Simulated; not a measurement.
# Atoms in WC

WC, cubic, space group Pm3̄m (No. 221), a = 2.726 Å. The picture shows the structure after relaxing cell and atoms with PBE.

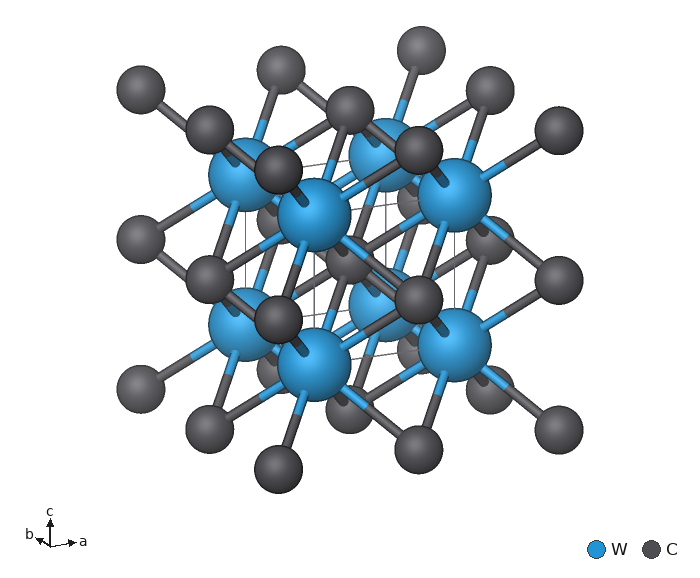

Atoms beyond the cell are drawn where they complete the neighbours of those inside.

Around each W lie eight C, at the corners of a regular cube, 2.36 Å away. The WC₈ cubes share faces, edges and corners with one another. Each C is bound to eight W. Taken together, the bonds run through the whole crystal in three dimensions.

With 1 formula unit in a cell of 20.3 Å³ the density is 16.05 g/cm³. This arrangement was built for the calculation; it isn't taken from a measured crystal.

The run (cell relaxation, PBE, WC, 2 atoms, k-mesh 16×16×16, cutoff 420 eV) took 12 s on 2 threads of Arm Neoverse V1, shared host.
